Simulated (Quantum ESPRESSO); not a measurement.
# Strain and the band edges of Na3SeI (invented, antiperovskite type)

What does a small strain do to the gap and valleys of Na3SeI (invented, antiperovskite type)? The cell was relaxed beforehand at this level; its volume lies 29.7 % under that of the starting entry.

Main program and level: Quantum ESPRESSO 7.5; DFT LDA, scalar-relativistic, plane waves, GBRV ultrasoft pseudopotentials.

### Step 1. Set-up

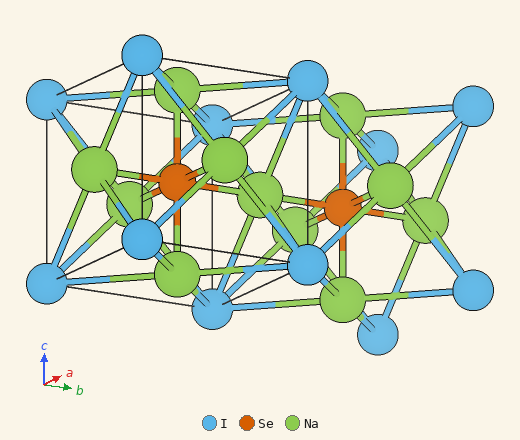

The starting structure, seen from a free direction (iodine blue, selenium orange, sodium green). 1×2×1 cells are drawn. Some periodic images of atoms are drawn too.

### Step 2. Ground state

The self-consistent density of the unstrained cell, on which its band runs build.

Contents of scf.in:

```
&control
   calculation = 'scf'
   prefix = 'x'
   outdir = './tmp'
   pseudo_dir = './pseudo'
   tprnfor = .true.
   tstress = .true.
/
&system
   ibrav = 0
   nat = 5
   ntyp = 3
   ecutwfc = 45.0
   ecutrho = 270.0
   occupations = 'fixed'
   nbnd = 22
/
&electrons
   conv_thr = 1.0d-12
   mixing_beta = 0.7
   electron_maxstep = 100
/
ATOMIC_SPECIES
 I     126.9045  I.upf
 Se     78.9710  Se.upf
 Na     22.9898  Na.upf
CELL_PARAMETERS angstrom
     5.335079231    0.000000000    0.000000000
     0.000000000    5.335079231    0.000000000
     0.000000000    0.000000000    5.335079231
ATOMIC_POSITIONS crystal
 I      0.000000000   0.000000000   0.000000000
 Se     0.500000000   0.500000000   0.500000000
 Na     0.500000000   0.500000000   0.000000000
 Na     0.500000000   0.000000000   0.500000000
 Na     0.000000000   0.500000000   0.500000000
K_POINTS automatic
 4 4 4 0 0 0
```

Run with:

```sh
$ OMP_NUM_THREADS=1 mpirun -n 4 pw.x -nk 4 -in scf.in > scf.out
```

Output:

```text
Program PWSCF v.7.5

     This program is part of the open-source Quantum ESPRESSO suite
     for quantum simulation of materials; please cite
         "P. Giannozzi et al., J. Phys.:Condens. Matter 21 395502 (2009);
         "P. Giannozzi et al., J. Phys.:Condens. Matter 29 465901 (2017);
         "P. Giannozzi et al., J. Chem. Phys. 152 154105 (2020);
     in publications or presentations arising from this work. More details at

     Message from routine setup:
[...]
Total force =     0.000000     Total SCF correction =     0.000000

     Computing stress (Cartesian axis) and pressure

          total   stress  (Ry/bohr**3)                   (kbar)     P=       -0.23
[...]
0.00000000  -0.00000156   0.00000000            0.00       -0.23        0.00
   0.00000000   0.00000000  -0.00000156            0.00        0.00       -0.23

     Writing all to output data dir ./tmp/x.save/ :
     XML data file, charge density, pseudopotentials, collected wavefunctions

   JOB DONE.
[key lines of the parts left out:]
!    total energy              =    -393.65800627 Ry
convergence has been achieved in  12 iterations
```

The job ended after 12 s (4 MPI ranks of Arm Neoverse V2, shared host; peak memory 0.18 GiB; 50 s of CPU time).

A gap read on the k-mesh alone can miss the band edges.

Numbers from this step:

| Property | Result |
| --- | --- |
| free energy | -5355.9900 eV |
| energy per atom | -1071.1980 eV |
| volume per atom | 30.37 Å³ |
| pressure | -0.02300 GPa |
| gap on the ground-state mesh | 2.213 eV |

At this level the gap is 2.21 eV on the k-mesh of the self-consistent run, which can miss the band edges.

### Step 3. Curvature at the band edges

Central differences along 13 directions give the curvature at each extremum. Two step lengths are used, which the caption names.

Contents of bands.in:

```
&control
  verbosity = 'high'
   calculation = 'bands'
   prefix = 'x'
   outdir = './tmp'
   pseudo_dir = './pseudo'
/
&system
  nbnd = 31
   ibrav = 0
   nat = 5
   ntyp = 3
   ecutwfc = 45.0
   ecutrho = 270.0
   occupations = 'fixed'
/
&electrons
  diago_full_acc = .true.
  diago_thr_init = 1.0d-9
   conv_thr = 1.0d-12
   mixing_beta = 0.7
   electron_maxstep = 100
/
ATOMIC_SPECIES
 I     126.9045  I.upf
 Se     78.9710  Se.upf
 Na     22.9898  Na.upf
CELL_PARAMETERS angstrom
     5.335079231    0.000000000    0.000000000
     0.000000000    5.335079231    0.000000000
     0.000000000    0.000000000    5.335079231
ATOMIC_POSITIONS crystal
 I      0.000000000   0.000000000   0.000000000
 Se     0.500000000   0.500000000   0.500000000
 Na     0.500000000   0.500000000   0.000000000
 Na     0.500000000   0.000000000   0.500000000
 Na     0.000000000   0.500000000   0.500000000
K_POINTS crystal
 159
   0.000000000  0.000000000  0.000000000 1
   0.006792834  0.000000000  0.000000000 1
   0.000000000  0.006792834  0.000000000 1
   0.000000000  0.000000000  0.006792834 1
   0.004803259  0.004803259  0.000000000 1
   0.004803259 -0.004803259  0.000000000 1
   0.004803259  0.000000000  0.004803259 1
   0.004803259  0.000000000 -0.004803259 1
      [... 151 more points cut here ...]
```

Run with:

```sh
$ OMP_NUM_THREADS=1 mpirun -n 4 pw.x -nk 4 -in bands.in > bands.out
```

Output:

```text
[banner, memory and clock lines left out]
Program PWSCF v.7.5

     Atomic positions and unit cell read from directory:
     ./tmp/x.save/

     Message from routine setup:
     using ibrav=0 with symmetry is DISCOURAGED, use correct ibrav instead

     G-vector sticks info

     bravais-lattice index     =            0
     lattice parameter (alat)  =      10.0818  a.u.
     unit-cell volume          =    1024.7531 (a.u.)^3
     number of atoms/cell      =            5
     number of atomic types    =            3
     number of electrons       =        40.00
[...]
8.6013   8.6020  10.3938  10.3938  10.3940  10.5985  10.6066

          k = 0.0000 0.0000 0.0068 (  5185 PWs)   bands (ev):

[...]
8.6013   8.6020  10.3938  10.3938  10.3940  10.5985  10.6066

     [... levels at further points cut ...]
          k = 0.2339 0.1555-0.5392 (  5218 PWs)   bands (ev):

[...]
-21.0268 -21.0161 -20.9913 -20.9857  -9.6906  -8.9341  -0.4110  -0.2627
     0.2538   0.8916   1.0460   1.2406   5.8462   6.1413   6.9254   7.4023
     7.7113   7.8056   9.2382   9.5915  10.3642  10.9344  11.6038

     XML data file, pseudopotentials, collected wavefunctions
```

It took 99 s on 4 MPI ranks; peak memory 0.12 GiB.

This step gave:

```yaml
gap: 2.213 eV
least_direct_gap_at_the_extrema: 2.213 eV
```

Principal masses from central differences at 0.008 and 0.03 1/Å; none where several bands meet, where no mass tensor could be fitted or where the gap at the point is too small for a parabola; 0.04 and 0.08 1/Å away from Γ, extrapolated to zero step, since the plane-wave count jumps with k. Band extrema:

```
      band             point      k1      k2   k3  valleys in the zone  degeneracy  E - E_VBM (eV)  direct gap there (eV)  m1 (m_e)  m2 (m_e)  m3 (m_e)  DOS mass of one valley (m_e)  conductivity mass (m_e)  non-parabolicity (1/eV)
conduction                 Γ       0       0    0                    1           1           2.213                  2.213     0.237     0.237     0.237                         0.237                    0.237                        -
   valence                 Γ       0       0    0                    1           3               0                  2.213         -         -         -                             -                        -                        -
   valence  (0.19,0.19,-0.5)  0.1947  0.1947  0.5                   12           1         -0.1925                  4.726      0.81      6.95      15.8                          4.47                     2.08                        -
```

The refined gap is 2.213 eV, within a few meV of the value on the ground-state mesh. The valence top is threefold here, which spin–orbit coupling would split.

### Step 4. Ground state of the strained cell: uniform, +1 %

Uniform scaling of the cell gives the volume potentials and the stiffness against it.

The cell differs from the one that the last finished run ended in (a 5.335 → 5.388 Å, b 5.335 → 5.388 Å, c 5.335 → 5.388 Å).

Changes to scf.in since step 2:

```diff
@@ -18,3 +18,3 @@
 &electrons
-   conv_thr = 1.0d-12
+   conv_thr = 1.0d-10
    mixing_beta = 0.7
@@ -27,5 +27,5 @@
 CELL_PARAMETERS angstrom
-     5.335079231    0.000000000    0.000000000
-     0.000000000    5.335079231    0.000000000
-     0.000000000    0.000000000    5.335079231
+     5.388430023    0.000000000    0.000000000
+     0.000000000    5.388430023    0.000000000
+     0.000000000    0.000000000    5.388430023
 ATOMIC_POSITIONS crystal
```

Run with:

```sh
$ OMP_NUM_THREADS=1 mpirun -n 4 pw.x -nk 4 -in scf.in > scf.out
```

Output:

```text
[banner, memory and clock lines left out]
Program PWSCF v.7.5

     Message from routine setup:
     using ibrav=0 with symmetry is DISCOURAGED, use correct ibrav instead

     G-vector sticks info

     bravais-lattice index     =            0
     lattice parameter (alat)  =      10.1827  a.u.
     unit-cell volume          =    1055.8041 (a.u.)^3
     number of atoms/cell      =            5
     number of atomic types    =            3
     number of electrons       =        40.00
[...]
atom    5 type  3   force =     0.00000000    0.00000000    0.00000000

     Total force =     0.000000     Total SCF correction =     0.000000

     Computing stress (Cartesian axis) and pressure

          total   stress  (Ry/bohr**3)                   (kbar)     P=       -5.91
[...]
0.00000000  -0.00004020   0.00000000            0.00       -5.91        0.00
   0.00000000   0.00000000  -0.00004020            0.00        0.00       -5.91

     XML data file, charge density, pseudopotentials, collected wavefunctions
[key lines of the parts left out:]
!    total energy              =    -393.65741712 Ry
convergence has been achieved in  10 iterations
```

The job ended after 12 s (4 MPI ranks; peak memory 0.18 GiB).

The run ends at a pressure of -0.59 GPa.

### Step 5. Strained cell: uniform, +1 %

The levels at the band extrema in this cell.

Contents of bands.in:

```
&control
  verbosity = 'high'
   calculation = 'bands'
   prefix = 'x'
   outdir = './tmp'
   pseudo_dir = './pseudo'
/
&system
  nbnd = 29
   ibrav = 0
   nat = 5
   ntyp = 3
   ecutwfc = 45.0
   ecutrho = 270.0
   occupations = 'fixed'
/
&electrons
  diago_full_acc = .true.
  diago_thr_init = 1.0d-9
   conv_thr = 1.0d-10
   mixing_beta = 0.7
   electron_maxstep = 100
/
ATOMIC_SPECIES
 I     126.9045  I.upf
 Se     78.9710  Se.upf
 Na     22.9898  Na.upf
CELL_PARAMETERS angstrom
     5.388430023    0.000000000    0.000000000
     0.000000000    5.388430023    0.000000000
     0.000000000    0.000000000    5.388430023
ATOMIC_POSITIONS crystal
 I      0.000000000   0.000000000   0.000000000
 Se     0.500000000   0.500000000   0.500000000
 Na     0.500000000   0.500000000   0.000000000
 Na     0.500000000   0.000000000   0.500000000
 Na     0.000000000   0.500000000   0.500000000
K_POINTS crystal
 2
   0.000000000  0.000000000  0.000000000 1
   0.000000000  0.000000000  0.000000000 1
```

Run with:

```sh
$ OMP_NUM_THREADS=1 mpirun -n 4 pw.x -nk 4 -in bands.in > bands.out
```

Output:

```text
[banner, memory and clock lines left out]
Program PWSCF v.7.5

     Atomic positions and unit cell read from directory:
     ./tmp/x.save/

     Message from routine setup:
     using ibrav=0 with symmetry is DISCOURAGED, use correct ibrav instead

     Message from routine divide_et_impera:
     suboptimal parallelization: some nodes have no k-points

     G-vector sticks info

     bravais-lattice index     =            0
     lattice parameter (alat)  =      10.1827  a.u.
     unit-cell volume          =    1055.8041 (a.u.)^3
     number of atoms/cell      =            5
[...]
-48.7510 -48.7492 -48.7492 -21.2782 -21.2782 -21.2782 -21.2718 -21.2718
   -21.2718 -21.2286 -21.2286 -21.2286  -9.9097  -9.1625  -0.0390  -0.0390
    -0.0390   1.2348   1.2348   1.2348   3.4007   5.4410   5.4410   8.3885
     8.3885   8.3885  10.0312  10.0312  10.0312

          k = 0.0000 0.0000 0.0000 (  5449 PWs)   bands (ev):

   -48.7510 -48.7492 -48.7492 -21.2782 -21.2782 -21.2782 -21.2718 -21.2718
   -21.2718 -21.2286 -21.2286 -21.2286  -9.9097  -9.1625  -0.0390  -0.0390
    -0.0390   1.2348   1.2348   1.2348   3.4007   5.4410   5.4410   8.3885
     8.3885   8.3885  10.0312  10.0312  10.0312

     XML data file, pseudopotentials, collected wavefunctions
```

Wall time 2.9 s (4 MPI ranks); peak memory 0.16 GiB.

From the highest filled level of the list; bands 1 to 20 are filled. Levels at the listed points:

```
k1  k2  k3  band 18 (eV)  band 19 (eV)  band 20 (eV)  band 21 (eV)  band 22 (eV)  band 23 (eV)
 0   0   0             0             0             0         2.166         4.206         4.206
 0   0   0             0             0             0         2.166         4.206         4.206
```

### Step 6. Ground state of the strained cell: uniform, -1 %

The same strain reversed: the difference of the two runs gives the linear term.

The cell differs from the one that the last finished run ended in (a 5.388 → 5.282 Å, b 5.388 → 5.282 Å, c 5.388 → 5.282 Å).

Changes to scf.in since step 4:

```diff
@@ -27,5 +27,5 @@
 CELL_PARAMETERS angstrom
-     5.388430023    0.000000000    0.000000000
-     0.000000000    5.388430023    0.000000000
-     0.000000000    0.000000000    5.388430023
+     5.281728439    0.000000000    0.000000000
+     0.000000000    5.281728439    0.000000000
+     0.000000000    0.000000000    5.281728439
 ATOMIC_POSITIONS crystal
```

Run with:

```sh
$ OMP_NUM_THREADS=1 mpirun -n 4 pw.x -nk 4 -in scf.in > scf.out
```

Output:

```text
[banner, memory and clock lines left out]
Program PWSCF v.7.5

     Message from routine setup:
     using ibrav=0 with symmetry is DISCOURAGED, use correct ibrav instead

     G-vector sticks info

     bravais-lattice index     =            0
     lattice parameter (alat)  =       9.9810  a.u.
     unit-cell volume          =     994.3169 (a.u.)^3
     number of atoms/cell      =            5
     number of atomic types    =            3
     number of electrons       =        40.00
[...]
atom    5 type  3   force =     0.00000000    0.00000000    0.00000000

     Total force =     0.000000     Total SCF correction =     0.000000

     Computing stress (Cartesian axis) and pressure

          total   stress  (Ry/bohr**3)                   (kbar)     P=        6.32
[...]
0.00000000   0.00004298   0.00000000            0.00        6.32        0.00
   0.00000000   0.00000000   0.00004298            0.00        0.00        6.32

     XML data file, charge density, pseudopotentials, collected wavefunctions
[key lines of the parts left out:]
!    total energy              =    -393.65731877 Ry
convergence has been achieved in  10 iterations
```

The job ended after 11 s (4 MPI ranks; peak memory 0.18 GiB; 43 s of CPU time).

The run ends at a pressure of 0.63 GPa.

### Step 7. Strained cell: uniform, -1 %

Changes to bands.in since step 5:

```diff
@@ -28,5 +28,5 @@
 CELL_PARAMETERS angstrom
-     5.388430023    0.000000000    0.000000000
-     0.000000000    5.388430023    0.000000000
-     0.000000000    0.000000000    5.388430023
+     5.281728439    0.000000000    0.000000000
+     0.000000000    5.281728439    0.000000000
+     0.000000000    0.000000000    5.281728439
 ATOMIC_POSITIONS crystal
```

Run with:

```sh
$ OMP_NUM_THREADS=1 mpirun -n 4 pw.x -nk 4 -in bands.in > bands.out
```

Output:

```text
[banner, memory and clock lines left out]
Program PWSCF v.7.5

     Atomic positions and unit cell read from directory:
     ./tmp/x.save/

     Message from routine setup:
     using ibrav=0 with symmetry is DISCOURAGED, use correct ibrav instead

     Message from routine divide_et_impera:
     suboptimal parallelization: some nodes have no k-points

     G-vector sticks info

     bravais-lattice index     =            0
     lattice parameter (alat)  =       9.9810  a.u.
     unit-cell volume          =     994.3169 (a.u.)^3
     number of atoms/cell      =            5
[...]
-48.2629 -48.2605 -48.2605 -20.7947 -20.7947 -20.7947 -20.7845 -20.7845
   -20.7845 -20.7500 -20.7500 -20.7500  -9.6195  -8.8260   0.2578   0.2578
     0.2578   1.6470   1.6470   1.6470   3.9089   5.8422   5.8422   8.8229
     8.8229   8.8229  10.7738  10.7738  10.7738

          k = 0.0000 0.0000 0.0000 (  5041 PWs)   bands (ev):

   -48.2629 -48.2605 -48.2605 -20.7947 -20.7947 -20.7947 -20.7845 -20.7845
   -20.7845 -20.7500 -20.7500 -20.7500  -9.6195  -8.8260   0.2578   0.2578
     0.2578   1.6470   1.6470   1.6470   3.9089   5.8422   5.8422   8.8229
     8.8229   8.8229  10.7738  10.7738  10.7738

     XML data file, pseudopotentials, collected wavefunctions
```

The job ended after 2.9 s (4 MPI ranks; peak memory 0.16 GiB; 11 s of CPU time).

From the highest filled level of the list; bands 1 to 20 are filled. Levels at the listed points:

```
k1  k2  k3  band 18 (eV)  band 19 (eV)  band 20 (eV)  band 21 (eV)  band 22 (eV)  band 23 (eV)
 0   0   0             0             0             0         2.262         4.195         4.195
 0   0   0             0             0             0         2.262         4.195         4.195
```

### Step 8. Ground state of the strained cell: along z, +1 %

A stretch along z lowers the symmetry: it can split degenerate edges and shift valleys on the z axis against those on x and y.

The cell differs from the one that the last finished run ended in (a 5.282 → 5.335 Å, b 5.282 → 5.335 Å, c 5.282 → 5.388 Å).

Changes to scf.in since step 6:

```diff
@@ -27,5 +27,5 @@
 CELL_PARAMETERS angstrom
-     5.281728439    0.000000000    0.000000000
-     0.000000000    5.281728439    0.000000000
-     0.000000000    0.000000000    5.281728439
+     5.335079231    0.000000000    0.000000000
+     0.000000000    5.335079231    0.000000000
+     0.000000000    0.000000000    5.388430023
 ATOMIC_POSITIONS crystal
```

Run with:

```sh
$ OMP_NUM_THREADS=1 mpirun -n 4 pw.x -nk 4 -in scf.in > scf.out
```

Output:

```text
[banner, memory and clock lines left out]
Program PWSCF v.7.5

     Message from routine setup:
     using ibrav=0 with symmetry is DISCOURAGED, use correct ibrav instead

     G-vector sticks info

     bravais-lattice index     =            0
     lattice parameter (alat)  =      10.0818  a.u.
     unit-cell volume          =    1035.0006 (a.u.)^3
     number of atoms/cell      =            5
     number of atomic types    =            3
     number of electrons       =        40.00
[...]
atom    5 type  3   force =     0.00000000    0.00000000    0.00000000

     Total force =     0.000000     Total SCF correction =     0.000000

     Computing stress (Cartesian axis) and pressure

          total   stress  (Ry/bohr**3)                   (kbar)     P=       -2.17
[...]
0.00000000  -0.00000527   0.00000000            0.00       -0.78        0.00
   0.00000000   0.00000000  -0.00003377            0.00        0.00       -4.97

     XML data file, charge density, pseudopotentials, collected wavefunctions
[key lines of the parts left out:]
!    total energy              =    -393.65784760 Ry
convergence has been achieved in  10 iterations
```

Elapsed: 15 s, on 4 MPI ranks; peak memory 0.18 GiB; 62 s of CPU time.

The run ends at a pressure of -0.22 GPa.

### Step 9. Strained cell: along z, +1 %

Changes to bands.in since step 7:

```diff
@@ -28,5 +28,5 @@
 CELL_PARAMETERS angstrom
-     5.281728439    0.000000000    0.000000000
-     0.000000000    5.281728439    0.000000000
-     0.000000000    0.000000000    5.281728439
+     5.335079231    0.000000000    0.000000000
+     0.000000000    5.335079231    0.000000000
+     0.000000000    0.000000000    5.388430023
 ATOMIC_POSITIONS crystal
```

Run with:

```sh
$ OMP_NUM_THREADS=1 mpirun -n 4 pw.x -nk 4 -in bands.in > bands.out
```

Output:

```text
[banner, memory and clock lines left out]
Program PWSCF v.7.5

     Atomic positions and unit cell read from directory:
     ./tmp/x.save/

     Message from routine setup:
     using ibrav=0 with symmetry is DISCOURAGED, use correct ibrav instead

     Message from routine divide_et_impera:
     suboptimal parallelization: some nodes have no k-points

     G-vector sticks info

     bravais-lattice index     =            0
     lattice parameter (alat)  =      10.0818  a.u.
     unit-cell volume          =    1035.0006 (a.u.)^3
     number of atoms/cell      =            5
[...]
-48.6116 -48.5794 -48.5781 -21.1366 -21.1366 -21.1133 -21.1056 -21.1056
   -21.1008 -21.0861 -21.0629 -21.0629  -9.8155  -9.0538   0.0368   0.0670
     0.0670   1.3677   1.3679   1.3679   3.5645   5.5417   5.6029   8.5099
     8.5099   8.5718  10.2493  10.2845  10.2845

          k = 0.0000 0.0000 0.0000 (  5289 PWs)   bands (ev):

   -48.6116 -48.5794 -48.5781 -21.1366 -21.1366 -21.1133 -21.1056 -21.1056
   -21.1008 -21.0861 -21.0629 -21.0629  -9.8155  -9.0538   0.0368   0.0670
     0.0670   1.3677   1.3679   1.3679   3.5645   5.5417   5.6029   8.5099
     8.5099   8.5718  10.2493  10.2845  10.2845

     XML data file, pseudopotentials, collected wavefunctions
```

Wall time 2.9 s (4 MPI ranks); peak memory 0.16 GiB; 11 s of CPU time.

From the highest filled level of the list; bands 1 to 20 are filled. Levels at the listed points:

```
k1  k2  k3  band 18 (eV)  band 19 (eV)  band 20 (eV)  band 21 (eV)  band 22 (eV)  band 23 (eV)
 0   0   0      -3.00e-4             0             0         2.197         4.174         4.235
 0   0   0      -3.00e-4             0             0         2.197         4.174         4.235
```

[end of part 1 of 2]

[Launcher and loader lines and one remark on files are left out of these logs.]

[Logs are printed without paths, hosts, clocks, repeated set-up lines and the standing remarks that a program may print on its own settings, such as how far it seeks lower states.]

[Hosts, paths, dates, database ids (printed as entryN), source tags and the programs' standing remarks are cut or masked in the printed files.]
